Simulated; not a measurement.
**CH$_{3}$O$_{2}$···F: density, localisation and related maps**

The calculation's input:

```
crystal:
  periodic: [false, false, false]
  atoms:
    - {symbol: H, position_ang: [-0.182194, -1.054805, -0.438838]}
    - {symbol: O, position_ang: [0.568672, -0.353209, -0.928211]}
    - {symbol: C, position_ang: [0.511311, 0.678458, -0.206705]}
    - {symbol: H, position_ang: [1.149742, 1.525629, -0.464808]}
    - {symbol: O, position_ang: [-0.243613, 0.784484, 0.796809]}
    - {symbol: H, position_ang: [-0.778334, -0.219843, 0.827168]}
    - {symbol: F, position_ang: [-1.025485, -1.360814, 0.414586]}
basis:
  gaussian: {orbitals: def2-TZVPP}
hamiltonian: {xc: pbe0, dispersion: d4}
output: {orbitals: {seedname: orbitals}}
```

Command:

```sh
dft run in.yaml --threads 2 --pin off --events-out ev --progress --plain --max-ram 4352MiB
```

A transition-state structure; geometry: PBE0-D4/def2-TZVP.

All numbers below come from an electronic-structure code, RKS PBE0-D4/def2-TZVPP.

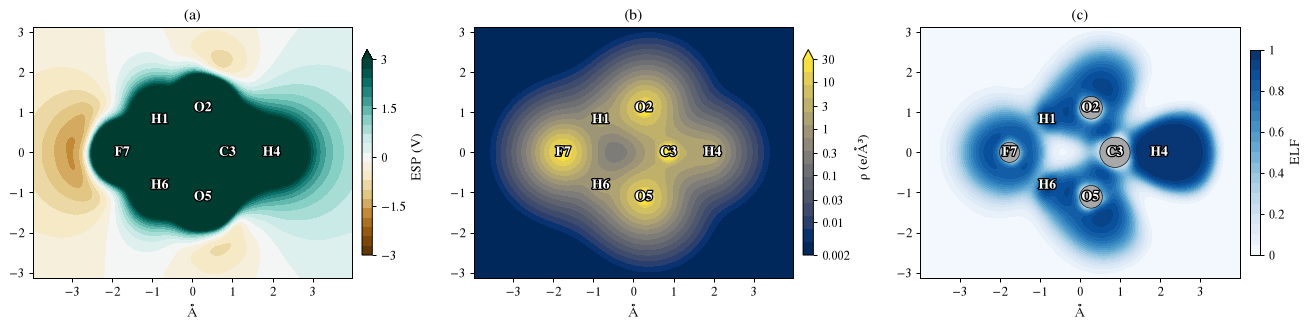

Figure 1. (a) molecular electrostatic potential; (b) total electron density; (c) electron localisation function on the molecular plane. Grey discs cover the atomic cores in the ELF map.

Read the bonding off the picture.

Answer.
- The section cuts through H, O, C and F sites.
- F7···H1 (1.24 Å): the density falls to about 0.96 e/Å³ on the way; the ELF peaks at about 0.85 between the atoms.
- C–O (1.26 Å): ρ at the midpoint is about 3 e/Å³; the ELF peaks at about 0.85 between the atoms; a short, strongly polar bond.
- C–H (1.09 Å): the density is about 2.2 e/Å³ at the midpoint; the ELF climbs to about 1 towards the hydrogen, as it does in any bond to H: an ordinary covalent bond to hydrogen.
- O–H (1.14 Å): the density is about 2.7 e/Å³ at the midpoint; the ELF peaks at about 0.90 between the atoms.
- The ELF also peaks beside O5 and O2, away from the bonds: lone-pair regions.
- Outside the dense part of the complex the potential is most negative (−1.6 V) near F7.

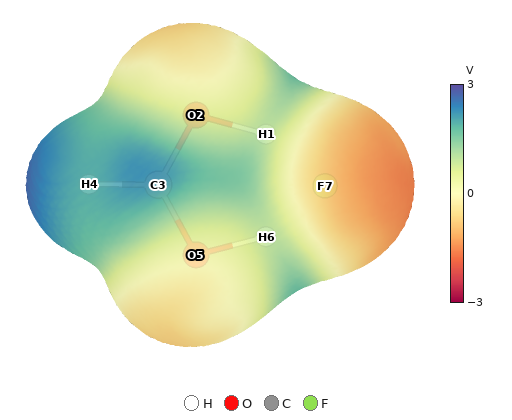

Figure 2. The electrostatic potential painted on the density surface at 0.004 e/bohr³, seen at a tilt; red is negative and blue positive.

Which sites attract a positive test charge, and which a negative one?

Answer. A positive charge is drawn to the negative regions and a negative charge to the positive ones. The most negative region (about −1.6 V, or −37 kcal/mol for a unit charge) lies over F7, the most positive (about +2.7 V, or +62 kcal/mol for a unit charge) over H4.

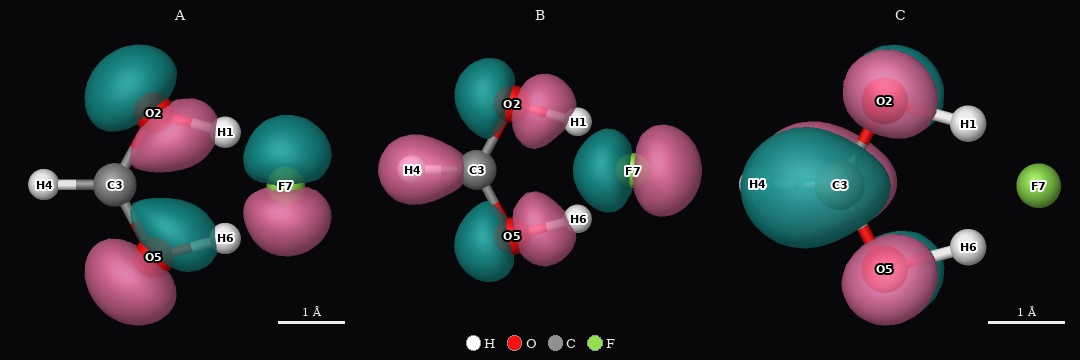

Figure 3. Three frontier orbitals at ±0.15 Å⁻³ᐟ² (teal and pink are the two phases), in no order.

Which picture is the HOMO−1, the HOMO and the LUMO?

Answer. A is the HOMO−1 (−10.38 eV). Its weight (Hirshfeld) is mainly on F7 (about 30 %), O2 (about 30 %) and O5 (about 30 %); it is symmetric in the molecular plane (an in-plane orbital: σ, lone-pair or in-plane π type); largely a combination of lone pairs on F7, O2 and O5. B is the HOMO (−9.96 eV). Its weight (Hirshfeld) is mainly on F7 (about 45 %), O2 (about 20 %), O5 (about 20 %), C3 (about 5 %) and H4 (about 5 %); it is symmetric in the molecular plane (an in-plane orbital: σ, lone-pair or in-plane π type); largely a combination of lone pairs on F7, O2 and O5. C is the LUMO (−1.18 eV). Its weight (Hirshfeld) is mainly on C3 (about 50 %), O2 (about 20 %), O5 (about 20 %) and H4 (about 5 %); it changes sign across the molecular plane (π type); π-antibonding (a node) across O2–C3 and C3–O5.

What is the HOMO–LUMO gap?

Answer. 8.78 eV between the orbital energies.

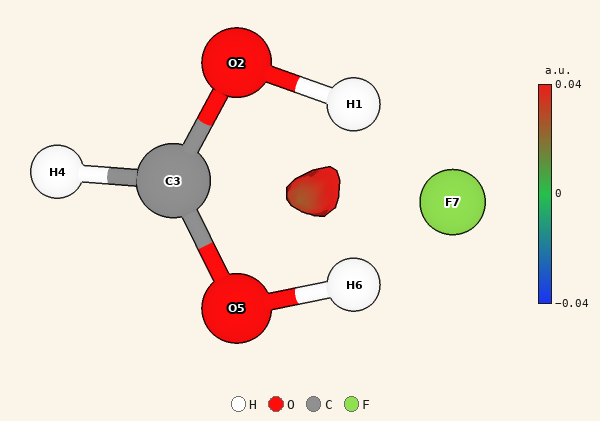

Figure 4. Non-covalent interaction (NCI) plot: the surface where the reduced density gradient is 0.5, for densities under 0.05 a.u., coloured by sign(λ₂)ρ; seen at a tilt.

Which non-covalent interactions does the plot reveal?

Answer. Near H6, H1 and F7: mostly steric crowding (olive to red).

Timing: the PBE0-D4/def2-TZVPP run behind this (7 atoms in its input) took 2 s (wall time) on 2 threads of Arm Neoverse V1. The host was shared, and the program was a development build.
